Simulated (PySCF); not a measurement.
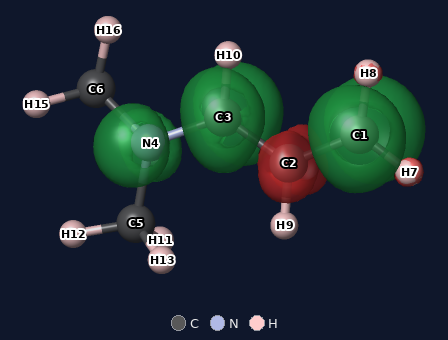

The picture shows: C₅H₁₀N (SMILES [CH2]/C=C/N(C)C) (doublet). Isosurfaces of the spin density (α minus β) at +0.02 (green) and −0.02 e/Å³ (red), seen at a tilt.

Geometry: GFN2-xTB.

The calculation used UKS B3LYP, pcH-1 on C H N, non-relativistic, mean-field spin-orbit, GIAO in PySCF 2.14.0, density-fitted response routines.

```xyz
16

C     2.8905   -0.1444    0.1565
C     1.5600   -0.4557    0.2056
C     0.5487    0.4699    0.0127
N    -0.8017    0.2447    0.1263
C    -1.3017   -1.0916    0.3161
C    -1.7078    1.1506   -0.5303
H     3.6465   -0.8936    0.2975
H     3.2217    0.8620   -0.0283
H     1.2947   -1.4871    0.3937
H     0.8139    1.4953   -0.1972
H    -1.2005   -1.7082   -0.5867
H    -2.3576   -1.0402    0.5814
H    -0.7637   -1.5727    1.1314
H    -1.9180    0.8452   -1.5642
H    -2.6523    1.1839    0.0167
H    -1.2802    2.1510   -0.5472
```

Which atoms carry the spin?

Answer. The unpaired spin (1 electron) lies mostly on C1 (about 0.4), C3 (about 0.3) and N4 (about 0.2), in electrons by Hirshfeld's partition.

Run time: the PySCF run behind this (16 atoms in its input) needed 49 s of wall time on one thread of Arm Neoverse V1, with a peak memory of 0.97 GiB. The host was shared, so the time is rough.
